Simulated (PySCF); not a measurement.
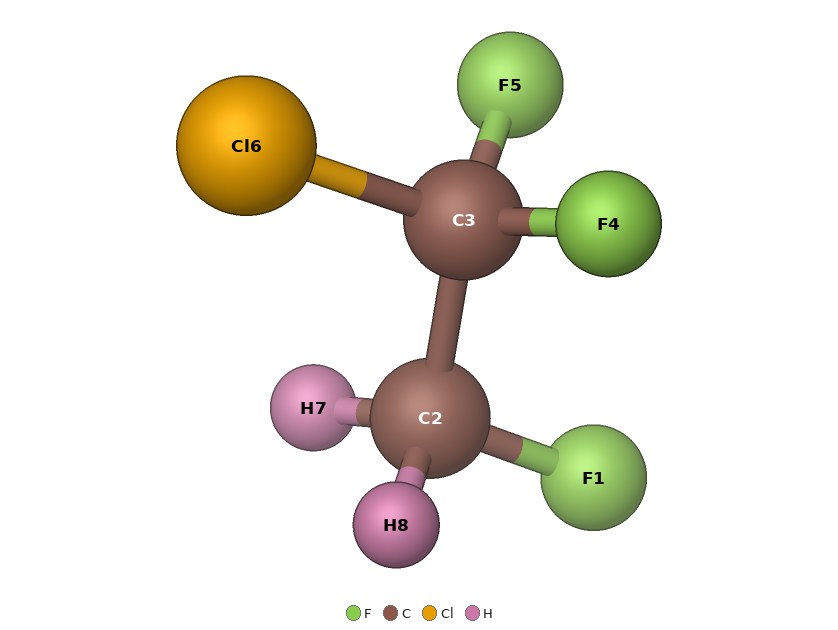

The geometry was computed by an optimisation with GFN2-xTB. No frequency run is at hand to confirm it as a minimum. Properties computed with B3LYP/pcJ-1 indirect spin-spin coupling, non-relativistic, gas phase (PySCF 2.14.0). Isotopes: 13C, 19F, 1H.

Give the spin–spin coupling constants of these pairs, with the number of bonds between them: C3/F4, F1/C3, C2/F5, F4/F5, F1/F5, F4/H7, F5/H7.

```json
{"pair": "C3, F4", "bonds apart": "1", "J (Hz)": "−377.4"}
{"pair": "F1, C3", "bonds apart": "2", "J (Hz)": "18.0"}
{"pair": "C2, F5", "bonds apart": "2", "J (Hz)": "24.7"}
{"pair": "F4, F5", "bonds apart": "2", "J (Hz)": "80.3"}
{"pair": "F1, F5", "bonds apart": "3", "J (Hz)": "−20.9"}
{"pair": "F4, H7", "bonds apart": "3", "J (Hz)": "24.3"}
{"pair": "F5, H7", "bonds apart": "3", "J (Hz)": "2.2"}
```

Density functionals are unreliable for couplings to fluorine, so those rows may be far off.

The B3LYP/pcJ-1 indirect spin-spin coupling run behind this (8 atoms in its input) took 22 s on one thread (processor not recorded).
